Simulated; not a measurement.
# KZnSe6: from a guess to a relaxed structure, part 2 of 3

The task: take a trial cell of KZnSe6 to zero force and stress.

DFT PBE, scalar-relativistic, plane waves, PAW. The steps go on from the part before.

**3. A loose first relaxation**

input.yaml: that of step 2 with these lines changed.

```diff
@@ -27 +27,6 @@
   eigenvalues: true
+relax:
+  adjacent_minimum: "off"
+  f_tol: 0.04
+  max_steps: 70
+  cell: { stress_tol: 0.4 }
```

Started as:

```console
$ dft run input.yaml --threads 1 --pin off --max-ram 2048MiB --backend cpu --events-out ev --progress --plain --runs-dir out
```

What it wrote:

```text
Warning: RAYON_NUM_THREADS=1 ignored (pool sized by the plan → 1); use --threads N
Engine: dft, aarch64-unknown-linux-gnu
Pseudopotentials: kind: paw
Pseudopotential: K, paw, valence charge 9, recommended cutoff 420 eV (normal), K.paw
Pseudopotential: Zn, paw, valence charge 12, recommended cutoff 420 eV (normal), Zn.paw
Pseudopotential: Se, paw, valence charge 16, recommended cutoff 420 eV (normal), Se.paw
Functional definition: PBE
  parameter kappa = 0.804
  parameter beta = 0.06672455060314922
  exchange = pbe_x(kappa = kappa, mu = beta*pi^2/3)
  correlation = pbe_c(beta = beta)
Crystal: 8 atoms, lattice volume = 325.418 Å³
Basis set: ecut = 420 eV, 6375 PW (Γ), exchange–correlation on 108×108×108 points (8 copies of the dense FFT grid, shifted against one another)
Bands: 71, of which v1, the nominal top of the filled ones, is band 59 counted from 1 (58 counted from 0)
Symmetry: 48 space group operations
Space group: Fm-3m (ITA 225), of the structure as read, at distance tolerance 6.9e-5 Å
k-points: 8 of 64
Non-local potential: K, projectors of the file, l = 0: 3, l = 1: 2, l = 2: 2
Non-local potential: Zn, projectors of the file, l = 0: 2, l = 1: 2, l = 2: 3, l = 3: 1
Non-local potential: Se, projectors of the file, l = 0: 2, l = 1: 2, l = 2: 3, l = 3: 1
PAW form: soft (Blöchl's): semilocal exchange-correlation on the pseudo side does not see the compensation charge
PAW one-centre angular grid: K, 110 points (default); XC on 64 Gauss nodes
PAW one-centre angular grid: Zn, 590 points (default); XC on 64 Gauss nodes
PAW one-centre angular grid: Se, 590 points (default); XC on 64 Gauss nodes
Initial density: superposition of atomic densities (neutral atoms: chi_scale 0, normalization atom), corrected by the library's trained network
Initial wavefunctions: pseudopotential atomic-orbital guess
Functional: x = pbe(κ = 0.804, μ = 0.2195149727645171), c = pbe(β = 0.06672455060314922)
SCF iter   1: F=—  HF=-37663.614370 eV  |F-HF|=—  |Δ(HF+E_count)|=         —  Δρ=3.89e-3  dr2=5.73e-2  ethr=1.77e-3  ⟨swp⟩=7.8  Hψ=2269  notcnv=0  defer=3
preconditioner: auto → LDOS  [metal: Δε(μ)=0.018 eV  Ē_g=9.765 eV  σ=0.100 eV  W_gap=0.10  n_scr=58 (ndim 8)  ℏωp=15.3 eV  f_vac=0.283  D(μ)=21.27/eV (n_scr^D=228)  β→1.0]
SCF iter   2: F=—  HF=-37663.609625 eV  |F-HF|=—  |Δ(HF+E_count)|=   4.74e-3  Δρ=1.54e-3  dr2=5.32e-3  ethr=4.89e-5  ⟨swp⟩=2.0  Hψ=881  notcnv=0  defer=22
SCF iter   3: F=—  HF=-37663.611002 eV  |F-HF|=—  |Δ(HF+E_count)|=   1.38e-3  Δρ=1.67e-3  dr2=6.41e-3  ethr=4.55e-6  ⟨swp⟩=3.2  Hψ=1065  notcnv=0  defer=22
SCF iter   4: F=—  HF=-37663.608716 eV  |F-HF|=—  |Δ(HF+E_count)|=   2.29e-3  Δρ=3.54e-4  dr2=4.28e-4  ethr=4.55e-6  ⟨swp⟩=2.0  Hψ=787  notcnv=0  defer=21
SCF iter   5: F=—  HF=-37663.608599 eV  |F-HF|=—  |Δ(HF+E_count)|=   1.16e-4  Δρ=7.93e-5  dr2=1.46e-5  ethr=3.66e-7  ⟨swp⟩=2.0  Hψ=741  notcnv=0  defer=21
SCF iter   6: F=—  HF=-37663.608584 eV  |F-HF|=—  |Δ(HF+E_count)|=   1.56e-5  Δρ=1.67e-5  dr2=9.52e-7  ethr=1.25e-8  ⟨swp⟩=2.0  Hψ=743  notcnv=0  defer=21
SCF iter   7: F=—  HF=-37663.608584 eV  |F-HF|=—  |Δ(HF+E_count)|=   7.47e-7  Δρ=5.62e-6  dr2=2.00e-7  ethr=8.14e-10  ⟨swp⟩=2.0  Hψ=1012  notcnv=0  defer=21
SCF iter   8: F=-37663.608584 eV  HF=-37663.608584 eV  |F-HF|=2.28e-8  |Δ(HF+E_count)|=   2.84e-8  Δρ=2.26e-6  dr2=1.90e-8  ethr=8.55e-11  ⟨swp⟩=10.6  Hψ=2510  notcnv=0
SCF 1 converged in 8 iterations: F = -37663.608584 eV  dr2 = 1.90e-8
relax step   1: F+E_penalty+E_count = -37663.60858442 eV  Δ(F+E_penalty+E_count) = +0.000e0 eV  max|allowed force component| = 1.580e0 eV/Å  Δτ_max = 0.0000 Å  P = -1.265 GPa  Ω = 325.418 Å³  (8 SCF iters, dr2 threshold 1.00e-7 eV, accepted)
Crystal: 8 atoms, lattice volume = 312.693 Å³
Basis set: ecut = 420 eV, 6183 PW (Γ), exchange–correlation on 108×108×108 points (8 copies of the dense FFT grid, shifted against one another)
Initial density: handed on by an earlier stage of this run
Initial wavefunctions: those handed on with the density
iter 1 solved again at ethr=1.16e-4 eV; its pass at ethr=3.10e-3 eV (dr2=1.36e-1 eV) is discarded
SCF iter   1: F=—  HF=-37665.229004 eV  |F-HF|=—  |Δ(HF+E_count)|=         —  Δρ=9.11e-3  dr2=1.36e-1  ethr=1.16e-4  ⟨swp⟩=2.2  Hψ=2931  notcnv=0
preconditioner: auto → LDOS  [metal: Δε(μ)=0.002 eV  Ē_g=10.067 eV  σ=0.100 eV  W_gap=0.01  n_scr=58 (ndim 8)  ℏωp=15.6 eV  f_vac=0.280  D(μ)=18.72/eV (n_scr^D=168)  β→1.0]
SCF iter   2: F=—  HF=-37665.212566 eV  |F-HF|=—  |Δ(HF+E_count)|=   1.64e-2  Δρ=2.97e-3  dr2=2.96e-2  ethr=1.16e-4  ⟨swp⟩=2.0  Hψ=1135  notcnv=0
SCF iter   3: F=—  HF=-37665.205832 eV  |F-HF|=—  |Δ(HF+E_count)|=   6.73e-3  Δρ=1.87e-3  dr2=1.23e-2  ethr=2.53e-5  ⟨swp⟩=2.0  Hψ=831  notcnv=0
SCF iter   4: F=—  HF=-37665.204191 eV  |F-HF|=—  |Δ(HF+E_count)|=   1.64e-3  Δρ=1.12e-3  dr2=3.92e-3  ethr=1.05e-5  ⟨swp⟩=1.4  Hψ=659  notcnv=0
SCF iter   5: F=—  HF=-37665.204149 eV  |F-HF|=—  |Δ(HF+E_count)|=   4.24e-5  Δρ=7.46e-4  dr2=1.75e-3  ethr=3.35e-6  ⟨swp⟩=2.5  Hψ=718  notcnv=0
SCF iter   6: F=—  HF=-37665.203830 eV  |F-HF|=—  |Δ(HF+E_count)|=   3.19e-4  Δρ=1.82e-4  dr2=1.29e-4  ethr=1.50e-6  ⟨swp⟩=2.0  Hψ=577  notcnv=0
SCF iter   7: F=—  HF=-37665.203788 eV  |F-HF|=—  |Δ(HF+E_count)|=   4.14e-5  Δρ=1.02e-4  dr2=2.90e-5  ethr=1.11e-7  ⟨swp⟩=2.0  Hψ=636  notcnv=0
SCF iter   8: F=—  HF=-37665.203783 eV  |F-HF|=—  |Δ(HF+E_count)|=   5.63e-6  Δρ=2.48e-5  dr2=7.12e-6  ethr=2.48e-8  ⟨swp⟩=2.0  Hψ=638  notcnv=0
SCF iter   9: F=—  HF=-37665.203782 eV  |F-HF|=—  |Δ(HF+E_count)|=   8.13e-7  Δρ=2.38e-5  dr2=1.52e-6  ethr=6.08e-9  ⟨swp⟩=2.0  Hψ=684  notcnv=0
SCF iter  10: F=-37665.203782 eV  HF=-37665.203782 eV  |F-HF|=2.84e-8  |Δ(HF+E_count)|=   6.49e-8  Δρ=4.91e-6  dr2=9.12e-8  ethr=6.84e-10  ⟨swp⟩=9.0  Hψ=2320  notcnv=0
SCF 2 converged in 10 iterations: F = -37665.203782 eV  dr2 = 9.12e-8
relax step   2: F+E_penalty+E_count = -37665.20378179 eV  Δ(F+E_penalty+E_count) = -1.595e0 eV  max|allowed force component| = 9.218e-1 eV/Å  Δτ_max = 0.1950 Å  P = -0.337 GPa  Ω = 312.693 Å³  energy of the carried Pulay correction = +7.929e-4 eV  (10 SCF iters, dr2 threshold 8.00e-7 eV, accepted)
Crystal: 8 atoms, lattice volume = 313.088 Å³
iter 1 solved again at ethr=5.31e-4 eV; its pass at ethr=3.10e-3 eV (dr2=6.21e-1 eV) is discarded
SCF iter   1: F=—  HF=-37665.720728 eV  |F-HF|=—  |Δ(HF+E_count)|=         —  Δρ=1.71e-2  dr2=6.21e-1  ethr=5.31e-4  ⟨swp⟩=2.4  Hψ=2255  notcnv=0
preconditioner: auto → LDOS  [metal: Δε(μ)=0.017 eV  Ē_g=10.460 eV  σ=0.100 eV  W_gap=0.10  n_scr=58 (ndim 8)  ℏωp=15.6 eV  f_vac=0.302  D(μ)=11.53/eV (n_scr^D=88)  β→1.0]
SCF iter   2: F=—  HF=-37665.614347 eV  |F-HF|=—  |Δ(HF+E_count)|=   1.06e-1  Δρ=6.30e-3  dr2=1.10e-1  ethr=5.31e-4  ⟨swp⟩=3.0  Hψ=831  notcnv=0
SCF iter   3: F=—  HF=-37665.623363 eV  |F-HF|=—  |Δ(HF+E_count)|=   9.02e-3  Δρ=6.09e-3  dr2=1.16e-1  ethr=9.38e-5  ⟨swp⟩=2.0  Hψ=877  notcnv=0  defer=33
SCF iter   4: F=—  HF=-37665.602839 eV  |F-HF|=—  |Δ(HF+E_count)|=   2.05e-2  Δρ=1.99e-3  dr2=9.29e-3  ethr=9.38e-5  ⟨swp⟩=2.0  Hψ=740  notcnv=0  defer=33
SCF iter   5: F=—  HF=-37665.604172 eV  |F-HF|=—  |Δ(HF+E_count)|=   1.33e-3  Δρ=7.42e-4  dr2=3.61e-3  ethr=7.94e-6  ⟨swp⟩=2.0  Hψ=867  notcnv=0  defer=33
SCF iter   6: F=—  HF=-37665.604233 eV  |F-HF|=—  |Δ(HF+E_count)|=   6.11e-5  Δρ=1.05e-3  dr2=2.26e-3  ethr=3.08e-6  ⟨swp⟩=2.0  Hψ=688  notcnv=0  defer=33
SCF iter   7: F=—  HF=-37665.603518 eV  |F-HF|=—  |Δ(HF+E_count)|=   7.15e-4  Δρ=1.64e-4  dr2=1.88e-4  ethr=1.93e-6  ⟨swp⟩=2.0  Hψ=640  notcnv=0  defer=33
SCF iter   8: F=—  HF=-37665.603492 eV  |F-HF|=—  |Δ(HF+E_count)|=   2.53e-5  Δρ=5.71e-5  dr2=8.99e-6  ethr=1.60e-7  ⟨swp⟩=2.0  Hψ=770  notcnv=0  defer=33
SCF iter   9: F=—  HF=-37665.603494 eV  |F-HF|=—  |Δ(HF+E_count)|=   1.90e-6  Δρ=1.48e-5  dr2=1.07e-6  ethr=7.69e-9  ⟨swp⟩=2.0  Hψ=1003  notcnv=0  defer=33
SCF iter  10: F=-37665.603494 eV  HF=-37665.603494 eV  |F-HF|=3.87e-8  |Δ(HF+E_count)|=   1.12e-8  Δρ=5.07e-6  dr2=6.66e-8  ethr=6.84e-10  ⟨swp⟩=11.2  Hψ=2818  notcnv=0
SCF 3 converged in 10 iterations: F = -37665.603494 eV  dr2 = 6.66e-8
relax step   3: F+E_penalty+E_count = -37665.60349433 eV  Δ(F+E_penalty+E_count) = -3.997e-1 eV  max|allowed force component| = 3.889e-1 eV/Å  Δτ_max = 0.1954 Å  P = +2.484 GPa  Ω = 313.088 Å³  energy of the carried Pulay correction = +7.679e-4 eV  (10 SCF iters, dr2 threshold 8.00e-7 eV, accepted)
[... 15 lines left out ...]
relax step   4: F+E_penalty+E_count = -37665.89660243 eV  Δ(F+E_penalty+E_count) = -2.931e-1 eV  max|allowed force component| = 1.097e-1 eV/Å  Δτ_max = 0.0414 Å  P = +0.085 GPa  Ω = 358.588 Å³  energy of the carried Pulay correction = -1.928e-3 eV  (10 SCF iters, dr2 threshold 8.00e-7 eV, accepted)
[... 14 lines left out ...]
relax step   5: F+E_penalty+E_count = -37665.91329380 eV  Δ(F+E_penalty+E_count) = -1.669e-2 eV  max|allowed force component| = 6.774e-2 eV/Å  Δτ_max = 0.0478 Å  P = +0.168 GPa  Ω = 373.150 Å³  energy of the carried Pulay correction = -2.717e-3 eV  (9 SCF iters, dr2 threshold 7.52e-7 eV, accepted)
[... 11 lines left out ...]
relax step   6: F+E_penalty+E_count = -37665.91506789 eV  Δ(F+E_penalty+E_count) = -1.774e-3 eV  max|allowed force component| = 5.191e-3 eV/Å  Δτ_max = 0.0035 Å  P = +0.024 GPa  Ω = 374.947 Å³  energy of the carried Pulay correction = -2.812e-3 eV  (7 SCF iters, dr2 threshold 2.87e-7 eV, accepted)
Basis set: ecut = 420 eV, 7391 PW (Γ), exchange–correlation on 120×120×120 points (8 copies of the dense FFT grid, shifted against one another)
Initial wavefunctions: pseudopotential atomic-orbital guess (no wavefunctions were taken with the density)
iter 1 solved again at ethr=4.33e-7 eV; its pass at ethr=3.10e-3 eV (dr2=5.06e-4 eV) is discarded
SCF iter   1: F=—  HF=-37665.828840 eV  |F-HF|=—  |Δ(HF+E_count)|=         —  Δρ=9.78e-4  dr2=4.03e-4  ethr=4.33e-7  ⟨swp⟩=2.5  Hψ=3398  notcnv=0
preconditioner: auto → LDOS  [metal: Δε(μ)=0.015 eV  Ē_g=10.166 eV  σ=0.100 eV  W_gap=0.08  n_scr=64 (ndim 8)  ℏωp=14.2 eV  f_vac=0.381  D(μ)=16.17/eV (n_scr^D=136)  β→1.0]
SCF iter   2: F=—  HF=-37665.919389 eV  |F-HF|=—  |Δ(HF+E_count)|=   9.05e-2  Δρ=1.71e-4  dr2=2.53e-4  ethr=3.44e-7  ⟨swp⟩=3.0  Hψ=1006  notcnv=0
SCF iter   3: F=—  HF=-37665.917962 eV  |F-HF|=—  |Δ(HF+E_count)|=   1.43e-3  Δρ=9.85e-5  dr2=6.39e-5  ethr=2.17e-7  ⟨swp⟩=2.0  Hψ=750  notcnv=0
SCF iter   4: F=—  HF=-37665.919373 eV  |F-HF|=—  |Δ(HF+E_count)|=   1.41e-3  Δρ=1.07e-4  dr2=3.48e-5  ethr=5.46e-8  ⟨swp⟩=2.1  Hψ=728  notcnv=0
SCF iter   5: F=—  HF=-37665.919436 eV  |F-HF|=—  |Δ(HF+E_count)|=   6.25e-5  Δρ=3.80e-5  dr2=5.10e-6  ethr=2.97e-8  ⟨swp⟩=2.0  Hψ=719  notcnv=0
SCF iter   6: F=—  HF=-37665.919413 eV  |F-HF|=—  |Δ(HF+E_count)|=   2.32e-5  Δρ=3.28e-5  dr2=3.15e-6  ethr=4.36e-9  ⟨swp⟩=2.0  Hψ=631  notcnv=0
SCF iter   7: F=—  HF=-37665.919392 eV  |F-HF|=—  |Δ(HF+E_count)|=   2.05e-5  Δρ=1.58e-5  dr2=6.34e-7  ethr=2.69e-9  ⟨swp⟩=2.0  Hψ=702  notcnv=0
SCF iter   8: F=—  HF=-37665.919411 eV  |F-HF|=—  |Δ(HF+E_count)|=   1.87e-5  Δρ=6.31e-6  dr2=1.13e-7  ethr=5.42e-10  ⟨swp⟩=2.0  Hψ=717  notcnv=0
SCF iter   9: F=—  HF=-37665.919413 eV  |F-HF|=—  |Δ(HF+E_count)|=   1.60e-6  Δρ=1.40e-6  dr2=1.78e-8  ethr=9.63e-11  ⟨swp⟩=2.0  Hψ=725  notcnv=0
SCF iter  10: F=-37665.919413 eV  HF=-37665.919413 eV  |F-HF|=3.06e-10  |Δ(HF+E_count)|=   8.91e-8  Δρ=4.66e-7  dr2=9.31e-10  ethr=4.38e-12  ⟨swp⟩=6.4  Hψ=2355  notcnv=0
SCF 7 converged in 10 iterations: F = -37665.919413 eV  dr2 = 9.31e-10
relax step   7: F+E_penalty+E_count = -37665.91941270 eV  Δ(F+E_penalty+E_count) = -4.345e-3 eV  max|allowed force component| = 4.147e-3 eV/Å  Δτ_max = 0.0000 Å  P = +0.031 GPa  Ω = 374.947 Å³  stress off target by 3.11e-2 GPa  SCF on the basis re-selected at this cell (its energy is not comparable with the rows above)  (10 SCF iters)
basis re-selected at this cell: Δ(F+E_penalty+E_count) = -4.345e-3 eV, ΔP = +0.007 GPa vs the last step (what re-selecting the basis moved, of the pressure what is left beyond the Pulay correction that the steps carried, after the strain that the cell walked since its last selection, with what the two solves' SCF thresholds leave and, on support functions, any second-order correction that the steps lacked; it is no measure of the basis error at this ecutwfc). The dense FFT grid was sized anew with the basis: this SCF ran on 60×60×60 points, the steps before it on 54×54×54, so part of this shift can come from that change (see relax.cell in the input reference). This SCF's stress stands 3.11e-2 GPa from its target on what of the cell is left free (relax.cell.stress_tol is 4.00e-1 GPa) and its largest allowed force component is 4.15e-3 eV/Å (relax.f_tol is 4.00e-2 eV/Å): within both
SCF converged after 10 iterations
Free energy (F): -37665.919413 eV
Harris-Foulkes:  -37665.919413 eV  (|F-HF|=3.06e-10)
Internal energy: -37665.838714 eV  (E = F + TS)
E sigma→0 (E₀):  -37665.879063 eV
Entropy (-TS):   -0.080698 eV (-10.087 meV/atom)
Fermi energy:    0.844061 eV
--- Per-component energies (eV) ---
  E_band       = -3127.179928
  E_kinetic    = 1083.158350
  E_local      = -25383.053921  (includes V_loc(G=0)·N_el)
  E_nonlocal   = -2950.111398
  E_hartree    = 12010.738600
  E_xc         = -887.679163
  E_vxc        = -792.050411  (∫ρ·V_xc dr)
  E_paw        = -14073.652608  (= ΣΔE_a)
  E_vpaw       = 893.403801  (= ΣTr[D̂ρ^β])
  E_aug_tail   = -0.003932  (compensation charges beyond the density's cutoff)
  E_ewald      = -7465.234641
  E_smearing   = -0.080698  (= −TS)
  E_closure    = 0.000000  (closes the sum)
  Σ components = -37665.919413   (vs F -37665.919413, Δ=0.00e0)
--- Forces (eV/Å), atoms counted from 1 ---
  atom   1  K     -0.00000000     0.00000000     0.00000000
  atom   2  Zn     0.00000000    -0.00000000     0.00000000
  atom   3  Se     0.00414658     0.00000000     0.00000000
  atom   4  Se    -0.00414658    -0.00000000    -0.00000000
  atom   5  Se     0.00000000     0.00414658     0.00000000
  atom   6  Se    -0.00000000    -0.00414658    -0.00000000
  atom   7  Se    -0.00000000    -0.00000000     0.00414658
  atom   8  Se     0.00000000     0.00000000    -0.00414658
  max |Σ_I F_I| component: 8.96e-18 eV/Å
--- Stress (GPa, compression-positive) ---
        0.031147       0.000000       0.000000
        0.000000       0.031147      -0.000000
        0.000000      -0.000000       0.031147
  P = ⅓ Tr σ = 0.0311 GPa (0.311 kbar)
--- Band table (eV; the first three rows and the last of 8) ---
  k-point 0: bands = ["-46.3354", "-46.3342", "-46.3342", "-46.3342", "-46.3339", "-46.3339", "-46.3173", "-46.3173", "-46.3173", "-46.3162", "-46.3162", "-46.3162", "-46.3158", "-46.3158", "-46.3158", "-46.3147", "-46.3147", "-46.3147", "-46.2796", "-46.2792", "-46.2792", "-46.2792", "-46.2790", "-46.2790", "-46.2786", "-46.2786", "-46.2782", "-46.2782", "-46.2782", "-46.2774", "-28.9393", "-12.4695", "-12.4695", "-12.4695", "-12.1237", "-10.9302", "-10.9302", "-10.9302", "-10.6679", "-10.6679", "-6.4395", "-6.4395", "-6.4395", "-6.4382", "-6.4382", "-4.2183", "-2.0564", "-2.0564", "-2.0564", "-1.0680", "-1.0680", "-1.0680", "0.4951", "0.4951", "0.4951", "0.8415", "0.8415", "0.8415", "0.9946", "0.9946", "1.5526", "1.5526", "1.5526", "4.5193", "5.6543", "6.4639", "6.8632", "6.8632", "6.8632", "7.1974", "7.1974"]
  k-point 1: bands = ["-46.3354", "-46.3342", "-46.3342", "-46.3342", "-46.3339", "-46.3339", "-46.3173", "-46.3173", "-46.3173", "-46.3162", "-46.3162", "-46.3162", "-46.3158", "-46.3158", "-46.3158", "-46.3147", "-46.3147", "-46.3147", "-46.2796", "-46.2792", "-46.2792", "-46.2792", "-46.2790", "-46.2790", "-46.2786", "-46.2786", "-46.2782", "-46.2782", "-46.2782", "-46.2774", "-28.9393", "-12.4937", "-12.4680", "-12.4680", "-12.0749", "-10.9658", "-10.9443", "-10.9443", "-10.6561", "-10.6561", "-6.4394", "-6.4394", "-6.4392", "-6.4378", "-6.4378", "-4.1218", "-2.1322", "-2.0067", "-2.0067", "-1.0173", "-0.9928", "-0.9928", "0.3758", "0.3758", "0.5314", "0.5370", "0.7606", "0.7606", "0.9961", "0.9961", "1.4624", "1.4624", "1.4873", "5.0411", "5.9568", "6.6026", "6.8273", "7.1229", "7.1229", "7.2834", "7.4902"]
  k-point 2: bands = ["-46.3354", "-46.3342", "-46.3342", "-46.3342", "-46.3339", "-46.3339", "-46.3173", "-46.3173", "-46.3173", "-46.3162", "-46.3162", "-46.3162", "-46.3158", "-46.3158", "-46.3158", "-46.3147", "-46.3147", "-46.3147", "-46.2796", "-46.2792", "-46.2792", "-46.2792", "-46.2790", "-46.2790", "-46.2786", "-46.2786", "-46.2782", "-46.2782", "-46.2782", "-46.2774", "-28.9393", "-12.5138", "-12.4665", "-12.4665", "-12.0283", "-11.0032", "-10.9574", "-10.9574", "-10.6454", "-10.6454", "-6.4397", "-6.4397", "-6.4390", "-6.4371", "-6.4371", "-4.0158", "-2.2175", "-1.9539", "-1.9539", "-0.9504", "-0.9017", "-0.9017", "0.2213", "0.2213", "0.2427", "0.5849", "0.7773", "0.7773", "0.8789", "0.8789", "1.4165", "1.4203", "1.4203", "5.9584", "6.0409", "6.3781", "6.8752", "7.4046", "7.4046", "7.8687", "7.8687"]
  k-point 7: bands = ["-46.3354", "-46.3342", "-46.3342", "-46.3342", "-46.3339", "-46.3339", "-46.3173", "-46.3173", "-46.3173", "-46.3162", "-46.3162", "-46.3162", "-46.3158", "-46.3158", "-46.3158", "-46.3147", "-46.3147", "-46.3147", "-46.2796", "-46.2792", "-46.2792", "-46.2792", "-46.2790", "-46.2790", "-46.2786", "-46.2786", "-46.2782", "-46.2782", "-46.2782", "-46.2774", "-28.9393", "-12.4838", "-12.4703", "-12.4703", "-12.0704", "-10.9744", "-10.9362", "-10.9362", "-10.6940", "-10.6514", "-6.4545", "-6.4389", "-6.4389", "-6.4383", "-6.4377", "-4.0053", "-2.0433", "-1.9330", "-1.9330", "-0.9460", "-0.9460", "-0.7578", "0.3057", "0.3057", "0.3097", "0.4239", "0.5327", "0.5327", "0.7552", "1.0096", "1.1292", "1.3568", "1.3568", "5.9139", "6.7942", "6.9981", "6.9981", "7.3809", "7.7305", "7.7305", "7.7674"]
--- Relaxed structure (6 steps of the walk, 6 accepted, 1 SCFs on fresh bases) ---
  F+E_penalty+E_count = -37665.91941270 eV   max|allowed force component| = 4.147e-3 eV/Å   (the final SCF, on the basis selected at the relaxed cell)
  cell:  # Å, volume = 374.9466 Å³
    - [-3.923436465329604e-33, 5.7232995186860744, 5.7232995186860744]
    - [5.7232995186860744, -3.2168516717054114e-33, 5.7232995186860744]
    - [5.7232995186860744, 5.7232995186860744, 1.9704759033463437e-34]
  atoms:
    - { symbol: K, position: [0.5, 0.5, 0.5] }
    - { symbol: Zn, position: [3.5250989178864726e-18, 3.1576942419377463e-18, -3.813064744981424e-18] }
    - { symbol: Se, position: [0.793598416435388, 0.20640158356461202, 0.20640158356461202] }
    - { symbol: Se, position: [0.20640158356461202, 0.793598416435388, 0.793598416435388] }
    - { symbol: Se, position: [0.20640158356461202, 0.793598416435388, 0.20640158356461202] }
    - { symbol: Se, position: [0.793598416435388, 0.20640158356461202, 0.793598416435388] }
    - { symbol: Se, position: [0.206401583564612, 0.206401583564612, 0.793598416435388] }
    - { symbol: Se, position: [0.793598416435388, 0.793598416435388, 0.20640158356461202] }
```

It took 3.6 min on 1 thread of Arm Neoverse N1, shared host; peak memory 0.69 GiB.

The steps of the relaxation:

| step | E - E(step 1) (eV/cell) | largest force component (eV/Å) | pressure (GPa) | volume (Å³) |
| --- | --- | --- | --- | --- |
| 1 | 0.0000 | 1.5801 | -1.26 | 325.42 |
| 2 | -1.5952 | 0.9218 | -0.34 | 312.69 |
| 3 | -1.9949 | 0.3889 | 2.48 | 313.09 |
| 4 | -2.2880 | 0.1097 | 0.09 | 358.59 |
| 5 | -2.3047 | 0.0677 | 0.17 | 373.15 |
| 6 | -2.3065 | 0.0052 | 0.02 | 374.95 |
| 7 | -2.3108 | 0.0041 | 0.03 | 374.95 |

Step 1 is the start. Step 7 repeats the geometry before it on a plane-wave basis chosen anew for that cell, so its energy need not be comparable with the rows above.

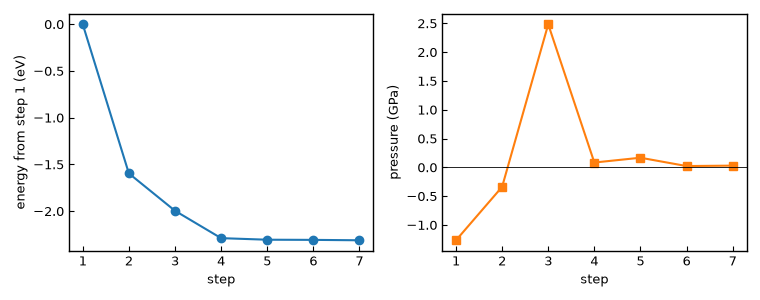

Energy and pressure along the relaxation.

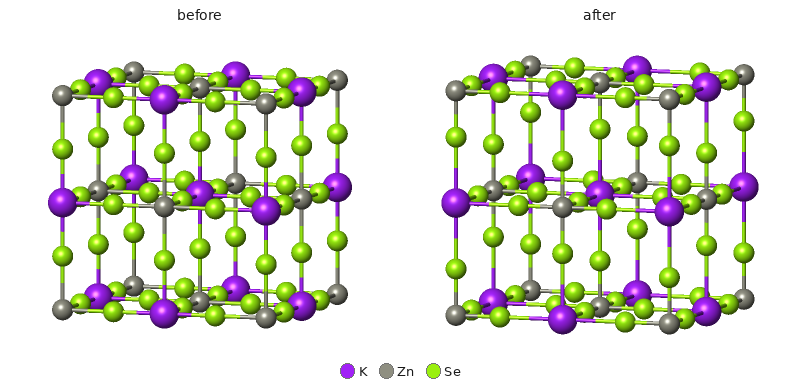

Before and after, at one scale.

Lengths and angles in the start's conventional setting:

|  | before | after | change |
| --- | --- | --- | --- |
| a (Å) | 10.919 | 11.447 | +4.8 % |
| b (Å) | 10.919 | 11.447 | +4.8 % |
| c (Å) | 10.919 | 11.447 | +4.8 % |
| volume (Å³/atom) | 40.68 | 46.87 | +15.2 % |
| shortest distance (Å) | 2.730 | 2.363 | -13.4 % |
| space group (0.01 Å) | Fm-3m | Fm-3m | same |

The run keeps the 48 symmetry operations of the start, so it could not have lowered the symmetry.

[end of part 2 of 3]
